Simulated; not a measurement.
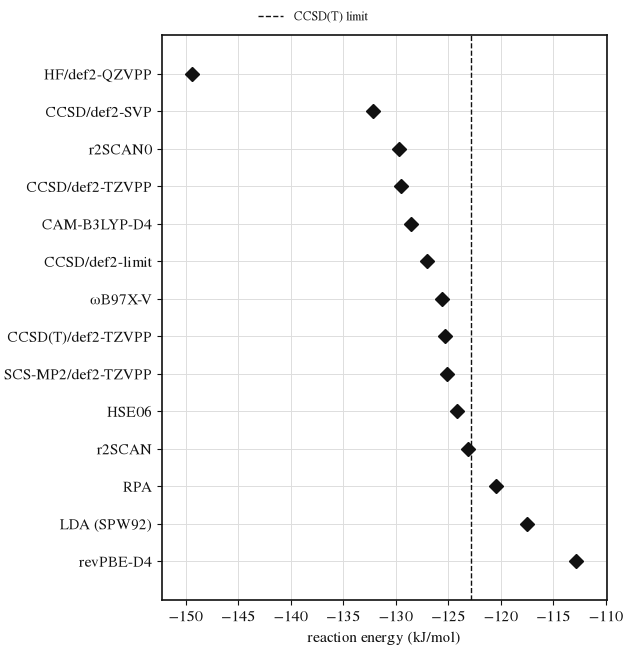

Electronic reaction energy of KNH₂ ([NH2][K]) + CH₅AlOS ([CH3][Al]([OH])[SH]) → KHS ([SH][K]) + CH₆AlNO ([CH3][Al]([NH2])[OH]) (SMILES in brackets) at several levels (functionals in def2-TZVPP unless a basis is named), isolated molecules at PBE0-D4 triple-zeta geometries, minima by their frequencies, no zero-point or thermal terms. The line is frozen-core CCSD(T) at the basis limit (MP2 extrapolated from triple and quadruple zeta, plus CCSD(T) less MP2 in a smaller set). RPA holds a correlation term that converges slowly with the basis, so part of the distance to the limit is basis error. No dispersion term is added to r2SCAN0, HSE06 and r2SCAN. The distance of CCSD/def2-SVP, CCSD/def2-TZVPP, CCSD(T)/def2-TZVPP and SCS-MP2/def2-TZVPP to the limit includes basis error.

Q: Which level comes closest to the line (CCSD(T) limit), and which misses most?

A: Closest r2SCAN (−123.1 kJ/mol), against −122.8 kJ/mol; farthest HF/def2-QZVPP (−149.3 kJ/mol).

Q: What range do the values span, the line included?

A: From −149.3 kJ/mol (HF/def2-QZVPP) to −112.8 kJ/mol (revPBE-D4).

Note: no scalar relativity up to krypton; outer-core shells are correlated without core-valence functions, which makes the correlated values less sure.
